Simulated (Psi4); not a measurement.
# Single-point calculation, with input and output: HfF4

System: HfF4, multiplicity 3.
Method: HF/def2-SVP, UHF (Psi4 1.11).

The run did not end well. The geometry is that of the parent species in another charge or spin state. The geometry comes from this level: PBE0-D4/def2-TZVP.

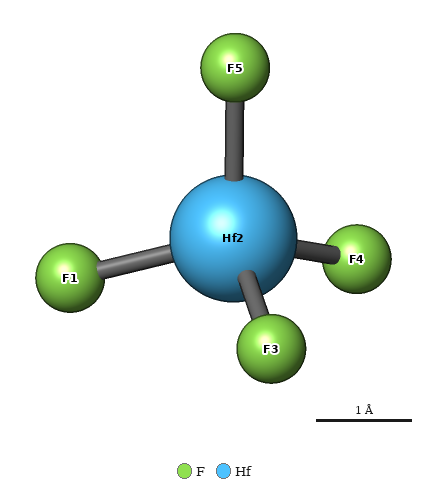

Figure 1. The input geometry (ball-and-stick view, seen at a tilt; atoms are numbered from 1 in the order of the input). Sticks mark near contacts. Bond lengths as drawn: F–Hf 1.90 Å.

## The input (f4hf.py)
```python
import psi4

psi4.set_memory('2200 MB')
psi4.set_num_threads(1)
psi4.set_output_file('psi4.out', False)

geom = psi4.geometry("""
0 3
F     -0.908700    -0.112040     1.661430
Hf     0.000000     0.000000     0.000000
F      1.622880    -0.977200     0.099740
F     -1.093180    -0.727680    -1.368970
F      0.379000     1.816910    -0.392190
units angstrom
symmetry c1
no_reorient
no_com
""")

options = {'basis': 'def2-SVP', 'reference': 'uhf', 'puream': True, 'e_convergence': 1e-09, 'd_convergence': 1e-06, 'scf_type': 'pk', 'maxiter': 150, 'level_shift': 0.3, 'level_shift_cutoff': 1e-09}
psi4.set_options(options)

e, wfn = psi4.energy("scf", molecule=geom, return_wfn=True)
print(f'scf energy: {e:.10f} Eh')
```

Hardware: 1 thread of Intel Xeon @ 2.50GHz (Skylake/Cascade Lake), 189 GiB of memory available, shared host.

Run as:
```bash
python f4hf.py
```

## What the program printed
```
Psi4 1.11 release

   => Loading Basis Set <=

    Name: DEF2-SVP
    Role: ORBITAL
    Keyword: BASIS

    !!!  WARNING: ECP capability is in beta. Please check occupations closely.  !!!

         ---------------------------------------------------------
                                   SCF
                              UHF Reference
                        1 Threads,   2098 MiB Core
         ---------------------------------------------------------

  ==> Geometry <==

    Molecular point group: c1
    Full point group: C1

    Geometry (in Angstrom), charge = 0, multiplicity = 3:

       Center              X                  Y                   Z               Mass
    ------------   -----------------  -----------------  -----------------  -----------------
         F           -0.908700000000    -0.112040000000     1.661430000000    18.998403162730
         HF           0.000000000000     0.000000000000     0.000000000000   179.946557000000
         F            1.622880000000    -0.977200000000     0.099740000000    18.998403162730
         F           -1.093180000000    -0.727680000000    -1.368970000000    18.998403162730
         F            0.379000000000     1.816910000000    -0.392190000000    18.998403162730

  Running in c1 symmetry.

  Rotational constants: A =      0.09246  B =      0.09246  C =      0.09246 [cm^-1]
  Rotational constants: A =   2772.01809  B =   2772.01406  C =   2771.99682 [MHz]
  Nuclear repulsion =  203.528571326276847

  Charge       = 0
  Multiplicity = 3
  Electrons    = 48
  Nalpha       = 25
  Nbeta        = 23

  ==> Algorithm <==

  SCF Algorithm Type is PK.
  DIIS enabled.
  MOM disabled.
  Fractional occupation disabled.
  Guess Type is SAD.
  Energy threshold   = 1.00e-09
  Density threshold  = 1.00e-06
  Integral threshold = 1.00e-12

  ==> Primary Basis <==

  Basis Set: DEF2-SVP
    Blend: DEF2-SVP
    Number of shells: 36
    Number of basis functions: 88
    Number of Cartesian functions: 97
    Spherical Harmonics?: true
    Max angular momentum: 3

  Core potential: DEF2-SVP
    Number of shells: 4
    Number of ECP primitives: 10
    Number of ECP core electrons: 60
    Max angular momentum: 3

  ==> Integral Setup <==

  Using in-core PK algorithm.
   Calculation information:
      Number of atoms:                   5
      Number of AO shells:              36
      Number of primitives:             67
      Number of atomic orbitals:        97
      Number of basis functions:        88

      Integral cutoff                 1.00e-12
      Number of threads:                 1

  Performing in-core PK
  Using 15338972 doubles for integral storage.
  We computed 183544 shell quartets total.
  Whereas there are 222111 unique shell quartets.

  ==> DiskJK: Disk-Based J/K Matrices <==

    J tasked:                  Yes
    K tasked:                  Yes
    wK tasked:                  No
    Memory [MiB]:             1573
    Schwarz Cutoff:          1E-12

  Minimum eigenvalue in the overlap matrix is 1.3013220754E-02.
  Reciprocal condition number of the overlap matrix is 3.4894198480E-03.
    Using symmetric orthogonalization.

  ==> Pre-Iterations <==

  SCF Guess: Superposition of Atomic Densities via on-the-fly atomic UHF (no occupation information).

   -------------------------
    Irrep   Nso     Nmo
   -------------------------
     A         88      88
   -------------------------
    Total      88      88
   -------------------------

  ==> Iterations <==

                        Total Energy        Delta E     RMS |[F,P]|

   @UHF iter SAD:  -443.38001207754866   -4.43380e+02   0.00000e+00
   @UHF iter   1:  -444.63044856125089   -1.25044e+00   7.01891e-03 DIIS/ADIIS/SHIFT
   @UHF iter   2:  -444.76815079052295   -1.37702e-01   3.53390e-03 DIIS/ADIIS/SHIFT
   @UHF iter   3:  -444.80348834296569   -3.53376e-02   9.59209e-04 DIIS/ADIIS/SHIFT
   @UHF iter   4:  -444.81454687698761   -1.10585e-02   7.01144e-04 DIIS/ADIIS/SHIFT
   @UHF iter   5:  -444.82636599339185   -1.18191e-02   7.24415e-04 DIIS/ADIIS/SHIFT
   @UHF iter   6:  -444.83299130347746   -6.62531e-03   7.85195e-04 DIIS/ADIIS/SHIFT
   @UHF iter   7:  -444.83558107261905   -2.58977e-03   8.55897e-04 DIIS/ADIIS/SHIFT
   @UHF iter   8:  -444.84133589567216   -5.75482e-03   7.98936e-04 DIIS/ADIIS/SHIFT
   @UHF iter   9:  -444.85496338291358   -1.36275e-02   5.34978e-04 DIIS/ADIIS/SHIFT
[... 131 lines of further cycles ...]
   @UHF iter 141:  -444.86538302418637    9.20476e-08   2.35519e-06 DIIS/SHIFT
   @UHF iter 142:  -444.86538302928506   -5.09868e-09   1.91047e-06 DIIS/SHIFT
   @UHF iter 143:  -444.86538306526108   -3.59760e-08   1.77590e-06 DIIS/SHIFT
   @UHF iter 144:  -444.86538307935501   -1.40939e-08   1.78353e-06 DIIS/SHIFT
   @UHF iter 145:  -444.86538308621891   -6.86390e-09   1.78117e-06 DIIS/SHIFT
   @UHF iter 146:  -444.86538308439634    1.82257e-09   1.78615e-06 DIIS/SHIFT
   @UHF iter 147:  -444.86538307893341    5.46294e-09   1.79436e-06 DIIS/SHIFT
   @UHF iter 148:  -444.86538311140765   -3.24742e-08   1.74792e-06 DIIS/SHIFT
   @UHF iter 149:  -444.86538318179987   -7.03922e-08   1.74389e-06 DIIS/SHIFT
   @UHF iter 150:  -444.86538324653799   -6.47381e-08   1.73095e-06 DIIS/SHIFT

PsiException: Could not converge SCF iterations in 150 iterations.

  Failed to converge.
```

## Outcome

| quantity | value |
| --- | --- |
| outcome | not converged |
| wall time | 19 s |
| peak memory | 0.3 GiB |

## Diagnosis

The run did not converge: “psi4.driver.p4util.exceptions.SCFConvergenceError: Could not converge SCF iterations in 150 iterations.” Its last values are not results. Further notes kept with the run: occupations held by overlap or a lasting level shift; may not be the lowest state.
